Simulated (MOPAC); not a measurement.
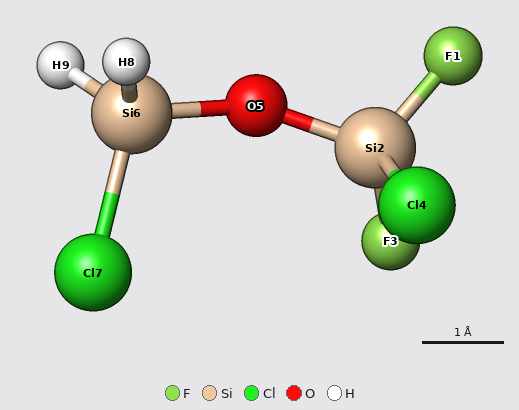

The structure as given in the input (ball-and-stick view, seen at a tilt; atoms are numbered from 1 in the order of the input). Bond lengths as drawn: Cl–Si 2.01 to 2.05 Å, F–Si 1.55 to 1.57 Å, H–Si 1.45 to 1.48 Å and O–Si 1.57 to 1.65 Å.

# Geometry relaxation, with input and output: Si$_{2}$H$_{2}$Cl$_{2}$OF$_{2}$ (part 1 of 4)

Si$_{2}$H$_{2}$Cl$_{2}$OF$_{2}$, computed with PM3, closed shell (MOPAC 23.2.5).

The atoms were displaced at random from an optimised geometry.

**Input (calc.mop)**
```
PM3 SINGLET GNORM=0.02 EF PRECISE CYCLES=300 DISP GRADIENTS AUX(PRECISION=6) T=10M THREADS=1
Cl2F2H2OSi2 charge 0

F     -2.067038    -1.843838    -0.042938
Si    -0.923992    -1.015017    -0.675068
F     -0.057387    -1.983365    -1.550200
Cl    -1.720573     0.361737    -1.911934
O     -0.056948    -0.343388     0.452644
Si     0.924384     0.893396     0.947874
Cl     2.186346     1.368837    -0.595065
H      0.096923     2.078580     1.257472
H      1.707421     0.433397     2.074297
```

Machine: 1 thread of Intel Xeon @ 2.50GHz (Skylake/Cascade Lake), 64 GiB of memory available, shared host.

Launch command:
```bash
mopac calc.mop
```

**Output**
```
MOPAC v23.2.5
PM3 CALCULATION RESULTS

 *  PM3        - The PM3 Hamiltonian to be used
 *  SINGLET    - SPIN STATE DEFINED AS A SINGLET
 *  PRECISE    - TIGHTER CRITERIA TO BE USED
 *  EF         - USE EF ROUTINE FOR MINIMUM SEARCH
 *  THREADS=1  - MULTI-THREADING NOT USED
 *  CYCLES=    - DO A MAXIMUM OF 300 STEPS
 *  GNORM      - EXIT WHEN GRADIENT NORM DROPS BELOW 0.020
 *  AUX        - OUTPUT AUXILIARY INFORMATION
 *  GRADIENTS  - ALL GRADIENTS TO BE PRINTED
 *  DISP       - PRINT DISPERSION AND HYDROGEN BOND ENERGIES
PM3 SINGLET GNORM=0.02 EF PRECISE CYCLES=300 DISP GRADIENTS AUX(PRECISION=6) T=10M THREADS=1
 Cl2F2H2OSi2 charge 0

   ATOM   CHEMICAL          X               Y               Z
  NUMBER   SYMBOL      (ANGSTROMS)     (ANGSTROMS)     (ANGSTROMS)

     1       F         -2.06703800  *  -1.84383800  *  -0.04293800  *
     2      Si         -0.92399200  *  -1.01501700  *  -0.67506800  *
     3       F         -0.05738700  *  -1.98336500  *  -1.55020000  *
     4      Cl         -1.72057300  *   0.36173700  *  -1.91193400  *
     5       O         -0.05694800  *  -0.34338800  *   0.45264400  *
     6      Si          0.92438400  *   0.89339600  *   0.94787400  *
     7      Cl          2.18634600  *   1.36883700  *  -0.59506500  *
     8       H          0.09692300  *   2.07858000  *   1.25747200  *
     9       H          1.70742100  *   0.43339700  *   2.07429700  *

          CARTESIAN COORDINATES

    NO.       ATOM           X           Y           Z

     1         F         -2.0670     -1.8438     -0.0429
     2        Si         -0.9240     -1.0150     -0.6751
     3         F         -0.0574     -1.9834     -1.5502
     4        Cl         -1.7206      0.3617     -1.9119
     5         O         -0.0569     -0.3434      0.4526
     6        Si          0.9244      0.8934      0.9479
     7        Cl          2.1863      1.3688     -0.5951
     8         H          0.0969      2.0786      1.2575
     9         H          1.7074      0.4334      2.0743

           Empirical Formula: H2 O F2 Si2 Cl2  =     9 atoms

      MOLECULAR POINT GROUP   :   C1

 SINGLET STATE CALCULATION

      RHF CALCULATION, NO. OF DOUBLY OCCUPIED LEVELS = 22

          Geometry optimization using EF

          DIAGONAL MATRIX USED AS START HESSIAN
```

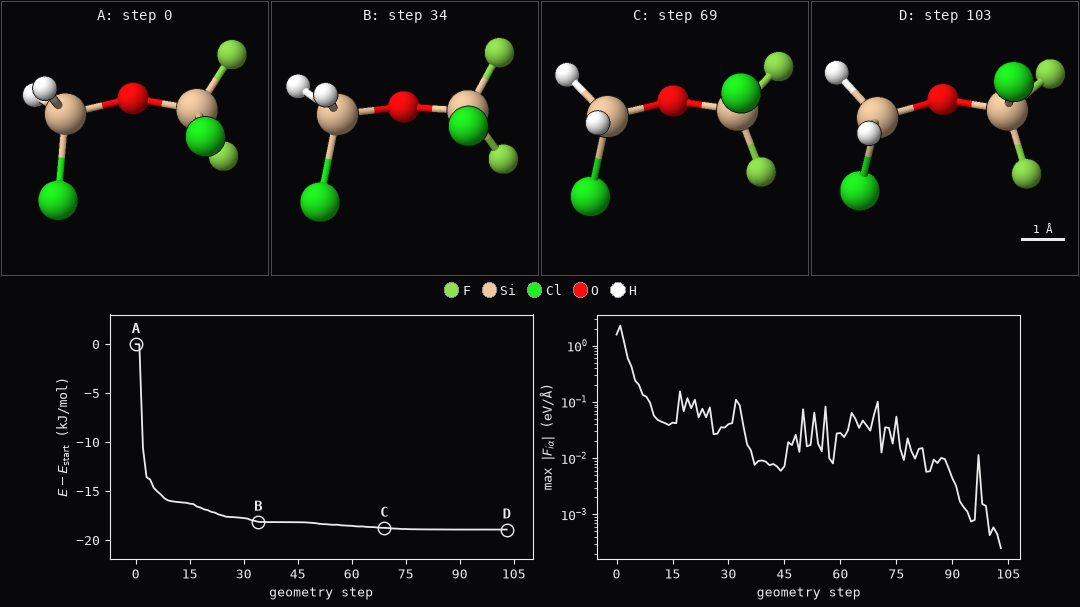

Frames of the relaxation (ball-and-stick view, seen at a tilt) above the curves, on which the letters mark them (steps are counted from 0).

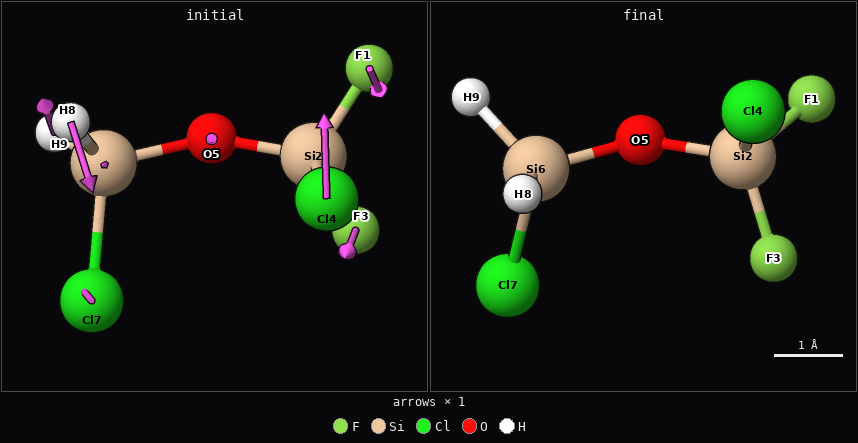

Before (left) and after (right) the relaxation, at one scale (ball-and-stick view, seen at a tilt). The pink arrows give the displacements, at true length. The largest moves after the best rigid fit, 1.30 Å, are those of Cl4 and Cl7. Largest moves by element: Cl 1.30 Å, H 1.13 Å, F 1.05 Å, O 0.18 Å, Si 0.10 Å. Among the contacts that change: Si2–Cl4 2.015 → 2.087 Å, Si2–O5 1.573 → 1.639 Å, Si6–Cl7 2.049 → 2.113 Å, Si6–H9 1.447 → 1.498 Å. Among the angles that change: Si2–O5–Si6 149.4° → 137.6°, O5–Si6–H8 109.3° → 115.5°, O5–Si6–Cl7 108.3° → 105.1°. Over 103 geometry steps the energy falls by 18.9 kJ/mol. The largest force component goes from 1.6 to 0.00025 eV/Å. (Atoms are counted from 1 in the order of the input.)

```
 CYCLE:     1 TIME:   0.008 TIME LEFT: 10.00M  GRAD.:    76.716 HEAT: -372.6110
 CYCLE:     2 TIME:   0.004 TIME LEFT: 10.00M  GRAD.:   104.800 HEAT: -372.6140
 CYCLE:     3 TIME:   0.004 TIME LEFT: 10.00M  GRAD.:    47.437 HEAT: -375.1375
 CYCLE:     4 TIME:   0.004 TIME LEFT: 10.00M  GRAD.:    26.111 HEAT: -375.8534
 CYCLE:     5 TIME:   0.004 TIME LEFT: 10.00M  GRAD.:    24.185 HEAT: -375.9112
 CYCLE:     6 TIME:   0.004 TIME LEFT: 10.00M  GRAD.:    14.455 HEAT: -376.1136
 CYCLE:     7 TIME:   0.004 TIME LEFT: 10.00M  GRAD.:     9.434 HEAT: -376.2028
 CYCLE:     8 TIME:   0.004 TIME LEFT: 10.00M  GRAD.:     6.827 HEAT: -376.2770
 CYCLE:     9 TIME:   0.004 TIME LEFT: 10.00M  GRAD.:     6.264 HEAT: -376.3699
 CYCLE:    10 TIME:   0.004 TIME LEFT: 10.00M  GRAD.:     3.867 HEAT: -376.4213
 CYCLE:    11 TIME:   0.004 TIME LEFT: 10.00M  GRAD.:     2.304 HEAT: -376.4380
 CYCLE:    12 TIME:   0.000 TIME LEFT: 10.00M  GRAD.:     2.256 HEAT: -376.4523
 CYCLE:    13 TIME:   0.004 TIME LEFT: 10.00M  GRAD.:     2.185 HEAT: -376.4613
 CYCLE:    14 TIME:   0.004 TIME LEFT: 10.00M  GRAD.:     2.070 HEAT: -376.4703
 CYCLE:    15 TIME:   0.004 TIME LEFT: 10.00M  GRAD.:     2.017 HEAT: -376.4769
 CYCLE:    16 TIME:   0.004 TIME LEFT: 10.00M  GRAD.:     2.815 HEAT: -376.4982
 CYCLE:    17 TIME:   0.004 TIME LEFT: 10.00M  GRAD.:     2.384 HEAT: -376.5082
 CYCLE:    18 TIME:   0.004 TIME LEFT: 10.00M  GRAD.:     6.295 HEAT: -376.5698
 CYCLE:    19 TIME:   0.004 TIME LEFT: 10.00M  GRAD.:     3.844 HEAT: -376.5950
 CYCLE:    20 TIME:   0.004 TIME LEFT: 10.00M  GRAD.:     5.178 HEAT: -376.6374
 CYCLE:    21 TIME:   0.000 TIME LEFT: 10.00M  GRAD.:     3.780 HEAT: -376.6564
 CYCLE:    22 TIME:   0.008 TIME LEFT: 10.00M  GRAD.:     4.122 HEAT: -376.6989
 CYCLE:    23 TIME:   0.000 TIME LEFT: 10.00M  GRAD.:     2.899 HEAT: -376.7164
 CYCLE:    24 TIME:   0.004 TIME LEFT: 10.00M  GRAD.:     4.130 HEAT: -376.7607
 CYCLE:    25 TIME:   0.004 TIME LEFT: 10.00M  GRAD.:     2.776 HEAT: -376.7842
 CYCLE:    26 TIME:   0.004 TIME LEFT: 10.00M  GRAD.:     3.588 HEAT: -376.8146
 CYCLE:    27 TIME:   0.004 TIME LEFT: 10.00M  GRAD.:     1.307 HEAT: -376.8229
 CYCLE:    28 TIME:   0.004 TIME LEFT: 10.00M  GRAD.:     1.129 HEAT: -376.8255
 CYCLE:    29 TIME:   0.004 TIME LEFT: 10.00M  GRAD.:     1.660 HEAT: -376.8330
 CYCLE:    30 TIME:   0.004 TIME LEFT: 10.00M  GRAD.:     2.080 HEAT: -376.8403
 CYCLE:    31 TIME:   0.004 TIME LEFT: 10.00M  GRAD.:     2.284 HEAT: -376.8506
 CYCLE:    32 TIME:   0.004 TIME LEFT: 10.00M  GRAD.:     2.328 HEAT: -376.8623
 CYCLE:    33 TIME:   0.004 TIME LEFT: 10.00M  GRAD.:     3.941 HEAT: -376.8983
 CYCLE:    34 TIME:   0.004 TIME LEFT: 10.00M  GRAD.:     3.188 HEAT: -376.9172
 CYCLE:    35 TIME:   0.004 TIME LEFT: 10.00M  GRAD.:     1.971 HEAT: -376.9406
 CYCLE:    36 TIME:   0.004 TIME LEFT: 10.00M  GRAD.:     0.777 HEAT: -376.9450
 CYCLE:    37 TIME:   0.004 TIME LEFT: 10.00M  GRAD.:     0.668 HEAT: -376.9463
 CYCLE:    38 TIME:   0.004 TIME LEFT: 10.00M  GRAD.:     0.416 HEAT: -376.9475
 CYCLE:    39 TIME:   0.004 TIME LEFT: 10.00M  GRAD.:     0.383 HEAT: -376.9480
 CYCLE:    40 TIME:   0.004 TIME LEFT: 10.00M  GRAD.:     0.368 HEAT: -376.9483
 CYCLE:    41 TIME:   0.004 TIME LEFT: 10.00M  GRAD.:     0.374 HEAT: -376.9488
 CYCLE:    42 TIME:   0.004 TIME LEFT: 10.00M  GRAD.:     0.326 HEAT: -376.9492
 CYCLE:    43 TIME:   0.004 TIME LEFT: 10.00M  GRAD.:     0.371 HEAT: -376.9496
 CYCLE:    44 TIME:   0.004 TIME LEFT: 10.00M  GRAD.:     0.307 HEAT: -376.9498
 CYCLE:    45 TIME:   0.004 TIME LEFT: 10.00M  GRAD.:     0.295 HEAT: -376.9503
 CYCLE:    46 TIME:   0.004 TIME LEFT: 10.00M  GRAD.:     0.356 HEAT: -376.9509
 CYCLE:    47 TIME:   0.004 TIME LEFT: 10.00M  GRAD.:     0.856 HEAT: -376.9529
 CYCLE:    48 TIME:   0.000 TIME LEFT: 10.00M  GRAD.:     0.759 HEAT: -376.9538
 CYCLE:    49 TIME:   0.004 TIME LEFT: 10.00M  GRAD.:     1.313 HEAT: -376.9606
 CYCLE:    50 TIME:   0.004 TIME LEFT: 10.00M  GRAD.:     0.759 HEAT: -376.9665
 CYCLE:    51 TIME:   0.004 TIME LEFT: 10.00M  GRAD.:     4.592 HEAT: -376.9749
 CYCLE:    52 TIME:   0.004 TIME LEFT: 10.00M  GRAD.:     0.614 HEAT: -376.9889
 CYCLE:    53 TIME:   0.004 TIME LEFT: 10.00M  GRAD.:     0.997 HEAT: -376.9977
 CYCLE:    54 TIME:   0.004 TIME LEFT: 10.00M  GRAD.:     4.065 HEAT: -377.0002
 CYCLE:    55 TIME:   0.004 TIME LEFT: 10.00M  GRAD.:     1.004 HEAT: -377.0088
 CYCLE:    56 TIME:   0.004 TIME LEFT: 10.00M  GRAD.:     0.919 HEAT: -377.0140
 CYCLE:    57 TIME:   0.004 TIME LEFT: 10.00M  GRAD.:     4.693 HEAT: -377.0116
 CYCLE:    58 TIME:   0.004 TIME LEFT: 10.00M  GRAD.:     0.447 HEAT: -377.0253
 CYCLE:    59 TIME:   0.004 TIME LEFT: 10.00M  GRAD.:     0.333 HEAT: -377.0305
 CYCLE:    60 TIME:   0.008 TIME LEFT: 10.00M  GRAD.:     1.782 HEAT: -377.0356
 CYCLE:    61 TIME:   0.004 TIME LEFT: 10.00M  GRAD.:     1.545 HEAT: -377.0387
 CYCLE:    62 TIME:   0.004 TIME LEFT: 10.00M  GRAD.:     1.277 HEAT: -377.0493
 CYCLE:    63 TIME:   0.004 TIME LEFT: 10.00M  GRAD.:     1.611 HEAT: -377.0551
 CYCLE:    64 TIME:   0.004 TIME LEFT: 10.00M  GRAD.:     3.120 HEAT: -377.0536
 CYCLE:    65 TIME:   0.004 TIME LEFT: 10.00M  GRAD.:     2.348 HEAT: -377.0634
 CYCLE:    66 TIME:   0.004 TIME LEFT: 10.00M  GRAD.:     1.742 HEAT: -377.0679
 CYCLE:    67 TIME:   0.004 TIME LEFT: 10.00M  GRAD.:     2.652 HEAT: -377.0705
 CYCLE:    68 TIME:   0.000 TIME LEFT: 10.00M  GRAD.:     1.151 HEAT: -377.0778
 CYCLE:    69 TIME:   0.004 TIME LEFT: 10.00M  GRAD.:     1.654 HEAT: -377.0855
 CYCLE:    70 TIME:   0.004 TIME LEFT: 10.00M  GRAD.:     3.699 HEAT: -377.0878
 CYCLE:    71 TIME:   0.004 TIME LEFT: 10.00M  GRAD.:     3.059 HEAT: -377.0927
 CYCLE:    72 TIME:   0.004 TIME LEFT: 10.00M  GRAD.:     0.655 HEAT: -377.1008
 CYCLE:    73 TIME:   0.004 TIME LEFT: 10.00M  GRAD.:     1.850 HEAT: -377.1060
 CYCLE:    74 TIME:   0.004 TIME LEFT: 10.00M  GRAD.:     1.955 HEAT: -377.1101
 CYCLE:    75 TIME:   0.004 TIME LEFT: 10.00M  GRAD.:     1.184 HEAT: -377.1176
 CYCLE:    76 TIME:   0.004 TIME LEFT: 10.00M  GRAD.:     2.594 HEAT: -377.1164
 CYCLE:    77 TIME:   0.004 TIME LEFT: 10.00M  GRAD.:     0.682 HEAT: -377.1209
 CYCLE:    78 TIME:   0.004 TIME LEFT: 10.00M  GRAD.:     0.458 HEAT: -377.1224
 CYCLE:    79 TIME:   0.004 TIME LEFT:  9.99M  GRAD.:     1.242 HEAT: -377.1233
 CYCLE:    80 TIME:   0.004 TIME LEFT:  9.99M  GRAD.:     0.592 HEAT: -377.1247
 CYCLE:    81 TIME:   0.004 TIME LEFT:  9.99M  GRAD.:     0.458 HEAT: -377.1254
 CYCLE:    82 TIME:   0.004 TIME LEFT:  9.99M  GRAD.:     0.757 HEAT: -377.1262
 CYCLE:    83 TIME:   0.008 TIME LEFT:  9.99M  GRAD.:     0.587 HEAT: -377.1266
 CYCLE:    84 TIME:   0.000 TIME LEFT:  9.99M  GRAD.:     0.292 HEAT: -377.1269
 CYCLE:    85 TIME:   0.004 TIME LEFT:  9.99M  GRAD.:     0.327 HEAT: -377.1272
 CYCLE:    86 TIME:   0.004 TIME LEFT:  9.99M  GRAD.:     0.561 HEAT: -377.1276
 CYCLE:    87 TIME:   0.008 TIME LEFT:  9.99M  GRAD.:     0.415 HEAT: -377.1281
 CYCLE:    88 TIME:   0.004 TIME LEFT:  9.99M  GRAD.:     0.520 HEAT: -377.1286
 CYCLE:    89 TIME:   0.004 TIME LEFT:  9.99M  GRAD.:     0.580 HEAT: -377.1292
 CYCLE:    90 TIME:   0.004 TIME LEFT:  9.99M  GRAD.:     0.385 HEAT: -377.1295
 CYCLE:    91 TIME:   0.004 TIME LEFT:  9.99M  GRAD.:     0.222 HEAT: -377.1296
 CYCLE:    92 TIME:   0.004 TIME LEFT:  9.99M  GRAD.:     0.147 HEAT: -377.1297
 CYCLE:    93 TIME:   0.004 TIME LEFT:  9.99M  GRAD.:     0.087 HEAT: -377.1297
 CYCLE:    94 TIME:   0.004 TIME LEFT:  9.99M  GRAD.:     0.062 HEAT: -377.1297
 CYCLE:    95 TIME:   0.004 TIME LEFT:  9.99M  GRAD.:     0.062 HEAT: -377.1297
 CYCLE:    96 TIME:   0.004 TIME LEFT:  9.99M  GRAD.:     0.042 HEAT: -377.1297
 CYCLE:    97 TIME:   0.004 TIME LEFT:  9.99M  GRAD.:     0.035 HEAT: -377.1297
 CYCLE:    98 TIME:   0.004 TIME LEFT:  9.99M  GRAD.:     0.560 HEAT: -377.1292
 CYCLE:    99 TIME:   0.004 TIME LEFT:  9.99M  GRAD.:     0.067 HEAT: -377.1298
 CYCLE:   100 TIME:   0.004 TIME LEFT:  9.99M  GRAD.:     0.062 HEAT: -377.1298
 CYCLE:   101 TIME:   0.004 TIME LEFT:  9.99M  GRAD.:     0.021 HEAT: -377.1298
 CYCLE:   102 TIME:   0.004 TIME LEFT:  9.99M  GRAD.:     0.028 HEAT: -377.1297
 CYCLE:   103 TIME:   0.004 TIME LEFT:  9.99M  GRAD.:     0.022 HEAT: -377.1297
 CYCLE:   104 TIME:   0.000 TIME LEFT:  9.99M  GRAD.:     0.013 HEAT: -377.1297

     GRADIENT =  0.01267 IS LESS THAN CUTOFF =  0.02000

 -------------------------------------------------------------------------------
 PM3 SINGLET GNORM=0.02 EF PRECISE CYCLES=300 DISP GRADIENTS AUX(PRECISION=6) T=10M THREADS=1
 Cl2F2H2OSi2 charge 0

     GEOMETRY OPTIMISED USING EIGENVECTOR FOLLOWING (EF).
     SCF FIELD WAS ACHIEVED

                              PM3 CALCULATION

          FINAL HEAT OF FORMATION =       -377.12975 KCAL/MOL =   -1577.91086 KJ/MOL

          TOTAL ENERGY            =     -45971.15268 KCAL/MOL = ELECTRONIC ENERGY + CORE-CORE REPULSION
          ENERGY OF ATOMS         =      45594.02294 KCAL/MOL
                              SUM =       -377.12975 KCAL/MOL
          DISPERSION ENERGY       =          0.00000 KCAL/MOL
                              SUM =       -377.12975 KCAL/MOL = FINAL HEAT OF FORMATION

          TOTAL ENERGY            =      -1993.49786 EV
          ELECTRONIC ENERGY       =      -5550.83858 EV
          CORE-CORE REPULSION     =       3557.34072 EV
          COSMO AREA              =        167.28 SQUARE ANGSTROMS
          COSMO VOLUME            =        169.19 CUBIC ANGSTROMS

          GRADIENT NORM           =          0.01267          =       0.00422 PER ATOM
          IONIZATION POTENTIAL    =          9.943400 EV
          HOMO LUMO ENERGIES (EV) =         -9.943 -0.165
          NO. OF FILLED LEVELS    =         22
          MOLECULAR WEIGHT        =        183.0890         POINT GROUP:  C1

          MOLECULAR DIMENSIONS (Angstroms)

            Atom       Atom       Distance
           Cl     7   Cl     4     5.52550
            H     9    F     3     4.62264
            H     8    F     1     3.93694

          SCF CALCULATIONS        =        108

          WALL-CLOCK TIME         =      0.410 SECONDS
          COMPUTATION TIME        =      0.298 SECONDS

       FINAL  POINT  AND  DERIVATIVES

   PARAMETER     ATOM    TYPE            VALUE        GRADIENT
      1          1  F    CARTESIAN X    -1.587503     -0.000025  KCAL/ANGSTROM
      2          1  F    CARTESIAN Y    -2.245861      0.004034  KCAL/ANGSTROM
      3          1  F    CARTESIAN Z    -0.068007     -0.001947  KCAL/ANGSTROM
      4          2 Si    CARTESIAN X    -0.923826      0.001357  KCAL/ANGSTROM
      5          2 Si    CARTESIAN Y    -0.982389     -0.004202  KCAL/ANGSTROM
      6          2 Si    CARTESIAN Z    -0.733305     -0.003831  KCAL/ANGSTROM
      7          3  F    CARTESIAN X    -0.090453     -0.002833  KCAL/ANGSTROM
      8          3  F    CARTESIAN Y    -1.437465      0.000174  KCAL/ANGSTROM
      9          3  F    CARTESIAN Z    -1.990375      0.005821  KCAL/ANGSTROM
     10          4 Cl    CARTESIAN X    -2.473930      0.001526  KCAL/ANGSTROM
     11          4 Cl    CARTESIAN Y     0.221817     -0.000412  KCAL/ANGSTROM
     12          4 Cl    CARTESIAN Z    -1.443733     -0.000630  KCAL/ANGSTROM
     13          5  O    CARTESIAN X    -0.046513      0.003439  KCAL/ANGSTROM
     14          5  O    CARTESIAN Y    -0.177883      0.002979  KCAL/ANGSTROM
     15          5  O    CARTESIAN Z     0.393478     -0.000026  KCAL/ANGSTROM
     16          6 Si    CARTESIAN X     0.808019     -0.000489  KCAL/ANGSTROM
     17          6 Si    CARTESIAN Y     1.235657     -0.002636  KCAL/ANGSTROM
     18          6 Si    CARTESIAN Z     0.497162      0.002103  KCAL/ANGSTROM
     19          7 Cl    CARTESIAN X     2.811286     -0.002966  KCAL/ANGSTROM
     20          7 Cl    CARTESIAN Y     0.698065      0.000894  KCAL/ANGSTROM
     21          7 Cl    CARTESIAN Z     0.096016     -0.000267  KCAL/ANGSTROM
     22          8  H    CARTESIAN X     0.432508     -0.002183  KCAL/ANGSTROM
     23          8  H    CARTESIAN Y     2.289824      0.001360  KCAL/ANGSTROM
     24          8  H    CARTESIAN Z    -0.498867      0.000521  KCAL/ANGSTROM
     25          9  H    CARTESIAN X     0.766882      0.002174  KCAL/ANGSTROM
     26          9  H    CARTESIAN Y     1.767240     -0.002191  KCAL/ANGSTROM
     27          9  H    CARTESIAN Z     1.897359     -0.001744  KCAL/ANGSTROM

   ATOM   CHEMICAL          X               Y               Z
  NUMBER   SYMBOL      (ANGSTROMS)     (ANGSTROMS)     (ANGSTROMS)

     1       F         -1.58750316  *  -2.24586128  *  -0.06800737  *
     2      Si         -0.92382625  *  -0.98238876  *  -0.73330509  *
     3       F         -0.09045332  *  -1.43746486  *  -1.99037498  *
     4      Cl         -2.47393017  *   0.22181676  *  -1.44373322  *
     5       O         -0.04651289  *  -0.17788347  *   0.39347776  *
     6      Si          0.80801917  *   1.23565713  *   0.49716181  *
     7      Cl          2.81128644  *   0.69806524  *   0.09601564  *
     8       H          0.43250821  *   2.28982416  *  -0.49886746  *
     9       H          0.76688188  *   1.76723971  *   1.89735887  *

                             CARTESIAN COORDINATES

   1    F       -1.587503164    -2.245861280    -0.068007369
   2   Si       -0.923826247    -0.982388761    -0.733305090
   3    F       -0.090453317    -1.437464858    -1.990374976
   4   Cl       -2.473930169     0.221816764    -1.443733219
   5    O       -0.046512895    -0.177883466     0.393477758
   6   Si        0.808019168     1.235657128     0.497161806
   7   Cl        2.811286444     0.698065243     0.096015645
   8    H        0.432508211     2.289824164    -0.498867456
   9    H        0.766881879     1.767239712     1.897358872

           Empirical Formula: H2 O F2 Si2 Cl2  =     9 atoms

      MOLECULAR POINT GROUP   :   C1

                  EIGENVALUES
 -54.96446 -54.62793 -35.83045 -22.42379 -21.70001 -17.67628 -17.09423 -16.48511
 -16.25595 -15.82189 -15.57196 -15.35176 -14.59249 -13.78131 -13.47239 -11.96554
 -11.25357 -10.85277 -10.71546 -10.69003 -10.38775  -9.94340  -0.16541   0.14702
   0.59156   1.41029   1.76218   1.81133   2.19986   2.73903

              NET ATOMIC CHARGES AND DIPOLE CONTRIBUTIONS
```
